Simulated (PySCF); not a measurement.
Run report: GaPH$_{3}$Cl, frequency calculation

- system: GaPH$_{3}$Cl
- method: PBE0-D3(BJ)/def2-TZVPD harmonic vibrations by differences of gradients, gas phase (PySCF 2.14.0)

The geometry comes from this level: PBE0-D3(BJ)/def2-TZVPD.

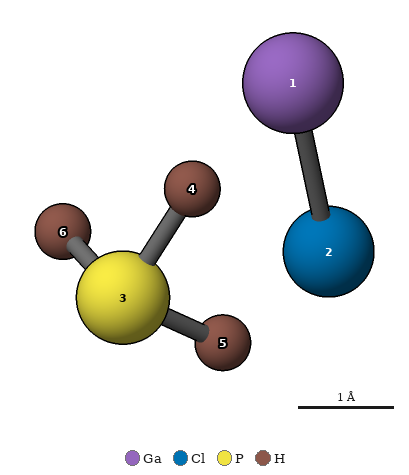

The structure (ball-and-stick view, seen at a tilt; atoms are numbered from 1 in the order of the input). Sticks mark near contacts.

## Key numbers

```json
{"quantity": "outcome", "value": "converged"}
{"quantity": "total energy", "value": "−2727.751617 hartree"}
{"quantity": "hardware", "value": "1 CPU thread, shared host"}
{"quantity": "wall time", "value": "7.3 min"}
{"quantity": "peak memory", "value": "0.8 GiB"}
```

## Input file
```
{"job": {"kind": "irdft", "xc": "PBE0", "basis": "def2-TZVPD", "disp": "d3bj", "grid": 3}, "charge": 0, "multiplicity": 1, "parts": [{"atoms": "0-1", "charge": 0, "multiplicity": 1}, {"atoms": "2-5", "charge": 0, "multiplicity": 1}]}
Ga     0.497529     0.260556    -0.891830
Cl    -1.276450    -0.689038     0.064077
P     -1.777027     2.890996    -2.175492
H     -0.420102     3.131136    -1.827452
H     -2.056647     2.196843    -0.969541
H     -1.470252     1.699142    -2.885905
```

The first line tells a small driver script what to run in PySCF; the rest is the geometry in Å.

Run as:
```bash
OMP_NUM_THREADS=1 python <driver script> task.json out
```

## What the program printed
```
coarse grid: 27560 points
cycle   1  E = -2727.6840030964  dE = -6.530e-01  |g| = 6.984e-01  |ddm| = 1.561e+00
cycle   2  E = -2727.5839807190  dE =  1.000e-01  |g| = 1.043e+00  |ddm| = 1.170e+00
cycle   3  E = -2727.7503158440  dE = -1.663e-01  |g| = 7.613e-02  |ddm| = 7.321e-01
cycle   4  E = -2727.7514041955  dE = -1.088e-03  |g| = 3.244e-02  |ddm| = 8.963e-02
cycle   5  E = -2727.7516697750  dE = -2.656e-04  |g| = 2.987e-03  |ddm| = 2.880e-02
cycle   6  E = -2727.7516713853  dE = -1.610e-06  |g| = 1.297e-03  |ddm| = 4.560e-03
final grid: 88392 points
cycle   7  E = -2727.7516164370  dE = -1.217e-07  |g| = 1.206e-03  |ddm| = 2.582e-03
cycle   8  E = -2727.7516164488  dE = -1.182e-08  |g| = 1.307e-03  |ddm| = 2.129e-03
cycle   9  E = -2727.7516167472  dE = -2.984e-07  |g| = 2.022e-04  |ddm| = 9.853e-04
cycle  10  E = -2727.7516167523  dE = -5.071e-09  |g| = 5.415e-06  |ddm| = 1.410e-04
cycle  11  E = -2727.7516167523  dE = -1.910e-11  |g| = 2.787e-06  |ddm| = 1.196e-05
```

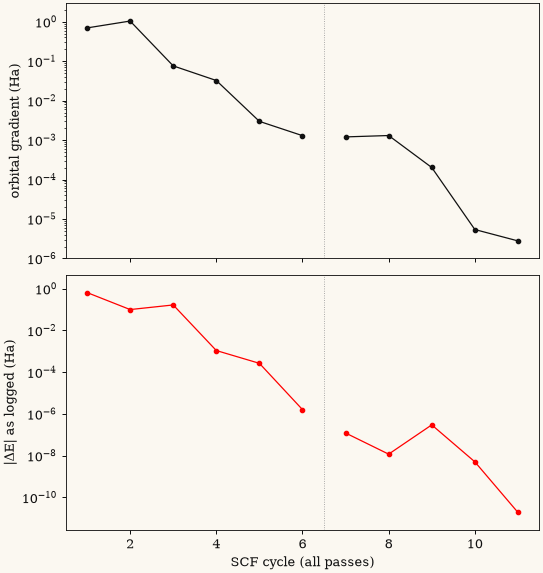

Convergence of the self-consistent field: orbital gradient and size of the energy change against the SCF cycle. The dotted line marks the change from a coarse to the final integration grid. The first 6 cycles use a coarse grid, the final grid takes over at cycle 7, and the field converges after 11 cycles in all.

```
converged SCF energy = -2727.7516167523

mode    cm-1     km/mol
  1      35.3      0.25
  2      50.7      4.24
  3      61.1      2.34
  4     129.2      7.67
  5     142.6      7.05
  6     355.3     85.28
  7     996.7      8.00
  8    1130.9     12.23
  9    1137.7     14.37
 10    2401.7     51.43
 11    2411.3     33.96
 12    2425.5     20.20
```

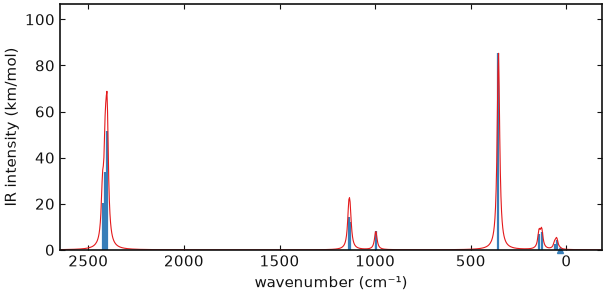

Harmonic infrared spectrum, unscaled: sticks (degenerate modes added up, dark ones marked on the axis) with a Lorentzian envelope of 16 cm⁻¹ full width, scaled to the tallest stick. 12 modes from 35 to 2426 cm⁻¹, none imaginary. The strongest line is at 355 cm⁻¹ (85 km/mol). All modes, in cm⁻¹ (km/mol): 35 (0.2), 51 (4.2), 61 (2.3), 129 (7.7), 143 (7.0), 355 (85), 997 (8.0), 1131 (12.2), 1138 (14.4), 2402 (51), 2411 (34), 2426 (20).

Hardware: one thread of Arm Neoverse V1. The machine was shared with other jobs.
